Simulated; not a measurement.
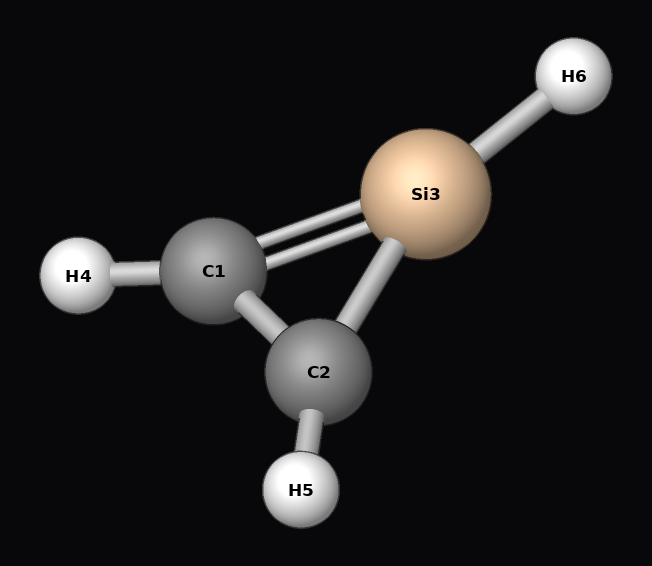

The questions are on Mulliken charges. State: charge +1, singlet. Computed geometry: PBE0-D4/def2-TZVP optimisation. No frequency run is at hand to confirm it as a minimum. Level of theory: RKS PBE0-D4/def2-TZVP.

> Which atom carries the highest charge (most positive or least negative)?

Si3 (0.49 e).

> And the lowest?

C1, C2 (−0.06 e).

List the Mulliken charges.

```json
{"atom": "C1", "value (e)": "−0.06"}
{"atom": "C2", "value (e)": "−0.06"}
{"atom": "Si3", "value (e)": "0.49"}
{"atom": "H4", "value (e)": "0.24"}
{"atom": "H5", "value (e)": "0.24"}
{"atom": "H6", "value (e)": "0.17"}
```

Mulliken values depend strongly on the basis set and can even reverse the polarity of a bond.

Cost: the PBE0-D4/def2-TZVP relaxation behind this (6 atoms in its input) took 19 s of wall time on 2 threads of Arm Neoverse N1. The host was shared, so the time is rough. The program was a development build.
